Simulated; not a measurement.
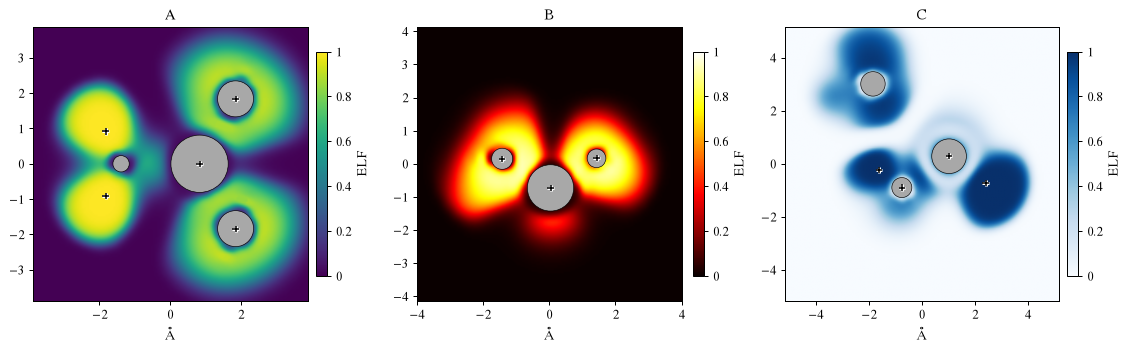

The ELF of 3 systems, each on a plane through atoms (crosses mark nuclei in the plane; grey discs cover the cores).

These are results of RKS PBE0-D4/def2-TZVPP, not measurements.

System 1: C₂H₅AlCl₂, the plane of atoms Cl3, Al1 and Cl4. A transition-state structure; geometry: PBE0-D4/def2-TZVP.

```csv
atom,x (Å),y (Å),z (Å)
Al,-0.2054,-1.1098,0.3512
H,1.3445,-0.8163,-0.1493
Cl,-1.1981,-2.3644,-1.0094
Cl,-0.2629,-1.4507,2.4228
C,-0.6333,0.8990,-0.0670
C,0.7180,0.7833,-0.4037
H,-1.3761,0.8907,-0.8559
H,-0.9041,1.3521,0.8793
H,1.0264,0.6811,-1.4380
H,1.4909,1.1351,0.2702
```

System 2: H₅NOSi···H₂, the plane of atoms O2, Si1 and N5. The reactant side of a reaction path; geometry: PBE0-D4/def2-TZVP.

```xyz
10

Si   -0.9826   -0.2596    0.1170
O    -0.1831    0.2155    1.4818
H    -0.8297   -1.7301    0.1548
H    -2.4039    0.1743    0.1700
N    -0.3920    0.3608   -1.3567
H     2.3135   -0.5054    0.8255
H     2.9414   -0.7013    0.4697
H    -0.1693    1.1536    1.6773
H     0.5184    0.1424   -1.7243
H    -0.8126    1.1498   -1.8151
```

System 3: CH₆Sn···H₂S, the plane of atoms Sn1, C7 and H10. The product side of a reaction path; geometry: PBE0-D4/def2-TZVP; core potentials replace the inner electrons of Sn.

```xyz
11

Sn   -1.1934   -0.1839   -0.8613
S     2.1212    1.8490   -0.0523
H    -0.2706   -0.0587   -2.2927
H    -2.7240   -0.8438   -1.2544
H    -1.4433    1.3852   -0.2241
H     2.7275    1.6486    1.1278
C    -0.2130   -1.4255    0.5758
H     1.1220    2.5419    0.5145
H    -0.0784   -2.4290    0.1717
H     0.7614   -0.9972    0.8086
H    -0.8092   -1.4869    1.4863
```

Match each panel to its system.

Panel A is system 1, C₂H₅AlCl₂: the plane holds Al, Cl and H. Al–Cl (2.10 Å): the ELF peaks at about 0.85 in the valence shell of Cl, 0.9 Å from its nucleus, and is about 0.80 at the midpoint. Panel B is system 2, H₅NOSi···H₂: the plane holds Si, O and N. Si–O (1.65 Å): the ELF peaks at about 0.90 between the atoms, as expected for a polar covalent bond. Panel C is system 3, CH₆Sn···H₂S: the plane holds Sn, H and C. C–Sn (2.14 Å): the ELF peaks at about 0.90 in the valence shell of C, 0.7 Å from its nucleus, and drops to about 0.20 between the two atoms.

Time and hardware: 3 timed runs behind this (PBE0-D4/def2-TZVPP; inputs of 10 to 11 atoms) took 2 to 4.5 s of wall time each, on 2 to 4 threads of various Arm Neoverse and Intel Xeon processors. Launch command of the longest: `dft run in.yaml --threads 2 --pin off --events-out ev --progress --plain --max-ram 4352MiB`. The hosts were shared, and the program was a development build.
